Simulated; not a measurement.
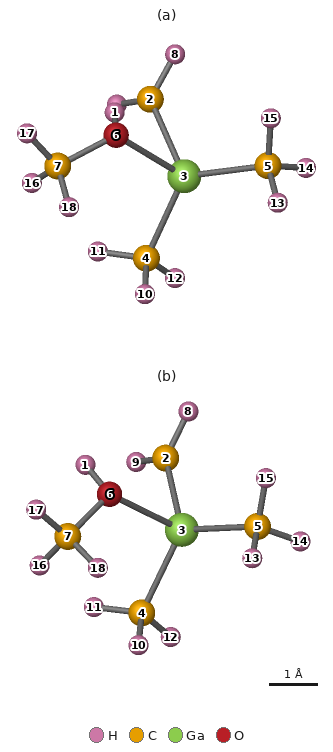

The structure of C₄H₁₂GaO (multiplicity 2) (started from a transition state, displaced along its imaginary mode) before (top) and after (bottom) a relaxation, at one scale.

The picture is a ball-and-stick view, seen at a tilt.

Computed with UKS PBE0-D4/def2-TZVP.

Input file:
```yaml
crystal:
  periodic: [false, false, false]
  atoms:
    - {symbol: H, position_ang: [1.022428, -1.042276, 0.316712]}
    - {symbol: C, position_ang: [-0.420421, -1.682051, 1.129230]}
    - {symbol: Ga, position_ang: [-0.582578, 0.235005, 0.455760]}
    - {symbol: C, position_ang: [-1.520565, 0.388782, -1.277480]}
    - {symbol: C, position_ang: [-0.436632, 1.653929, 1.814237]}
    - {symbol: O, position_ang: [1.435547, -0.297732, -0.038086]}
    - {symbol: C, position_ang: [1.896001, -0.450271, -1.380630]}
    - {symbol: H, position_ang: [-0.198508, -1.903513, 2.156233]}
    - {symbol: H, position_ang: [-0.844639, -2.494207, 0.593734]}
    - {symbol: H, position_ang: [-1.202438, 1.253149, -1.868371]}
    - {symbol: H, position_ang: [-1.382246, -0.512890, -1.884032]}
    - {symbol: H, position_ang: [-2.590572, 0.498096, -1.096278]}
    - {symbol: H, position_ang: [-0.249533, 2.650030, 1.375615]}
    - {symbol: H, position_ang: [-1.370624, 1.708522, 2.388167]}
    - {symbol: H, position_ang: [0.379519, 1.420404, 2.521122]}
    - {symbol: H, position_ang: [1.230274, -1.084902, -1.966473]}
    - {symbol: H, position_ang: [2.902322, -0.880527, -1.392694]}
    - {symbol: H, position_ang: [1.932664, 0.540253, -1.846664]}
basis:
  gaussian: {orbitals: def2-TZVP}
magnetization: {spin_polarized: true, initial_magnetization: 1}
hamiltonian: {xc: pbe0, dispersion: d4}
relax: {f_tol: 0.005, max_steps: 200}
```

Run as
```bash
dft run in.yaml --threads 4 --pin off --events-out ev --progress --plain --max-ram 66560MiB --backend cuda --devices 0, --max-vram 37GiB
```

Summarise the run.

Answer. After 29 accepted moves (30 points after the start) the energy has fallen by 0.432 eV. The largest force component goes from 3.6 to 0.0041 eV/Å. The line search rejected the trial step at point 11 of the run, counted from 0. The atom that moves furthest after the best rigid fit is H9 (0.66 Å). Largest moves by element: H 0.66 Å, C 0.52 Å, Ga 0.26 Å, O 0.19 Å. Near-neighbour distances that change, for instance: Ga3–O6 2.145 → 2.214 Å, C2–Ga3 2.038 → 1.973 Å, H1–O6 0.922 → 0.963 Å, C2–H9 1.061 → 1.090 Å. Bond angles that change, for instance: H1–O6–Ga3 72.0° → 102.0°, C2–Ga3–O6 76.6° → 91.8°, C5–Ga3–O6 105.5° → 98.5°. Among other motions, groups turn about Ga3–O6 by about 20°. The run took about 90 s of wall time on a shared GPU.

Hardware: one NVIDIA H100 GPU, with 4 threads of AMD EPYC 7R13. The host and GPU were shared with other jobs. The program was a development build.
